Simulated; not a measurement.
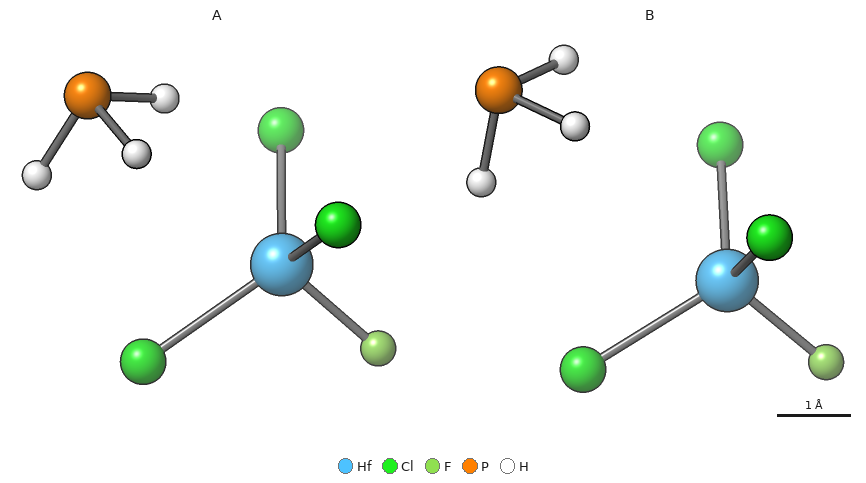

Two geometries of HfPH3Cl3F, drawn at one scale. One is the start of a relaxation, the other its converged end. Style: ball-and-stick. Shown from a free direction.

Level of theory: RKS PBE0-D4/def2-SVP. Set-up: no spin polarisation; force threshold 0.03 eV/Å; at most 50 steps.

Q: Which one is relaxed?

A: Structure B is the relaxed one. The run was meant to prepare an end point of a later path (reaction) calculation, from a guessed geometry; whether the relaxed structure still is that end point isn't judged here. After 12 geometry steps the energy has fallen by 3.76 kcal/mol. Largest force component: 1.5 eV/Å at the start, 0.016 eV/Å at the end. The forces were under the threshold at step 7 (counted from 0), but the run went on from there. The largest move after the best rigid fit is that of an H atom, 0.71 Å. By element the largest moves are H 0.71 Å, P 0.34 Å, F 0.30 Å, Hf 0.29 Å, Cl 0.26 Å. Some distances before and after: H–Hf 2.820 → 3.815 Å, Cl–Hf 2.469 → 2.336 Å, F–Hf 1.879 → 1.886 Å. Bond angles that change, for instance: Cl–Hf–Cl 115.6° → 111.6°, Cl–Hf–F 103.1° → 107.1°, Cl–Hf–F 103.5° → 107.5°.

Limits of the set-up: the start holds two separate molecules, 2.6 Å apart at their closest, whose relative position is a soft coordinate.

Cost: a run of the PBE0-D4/def2-SVP relaxation behind this (9 atoms in its input) needed 39 s on 4 threads of Arm Neoverse V2, with a peak memory of 0.39 GiB. Launch command: `dft run input.yaml --threads 4 --pin off --max-ram 5120MiB --backend cpu --events-out ev --progress --plain --runs-dir out`. The host was shared, and the program was a development build.
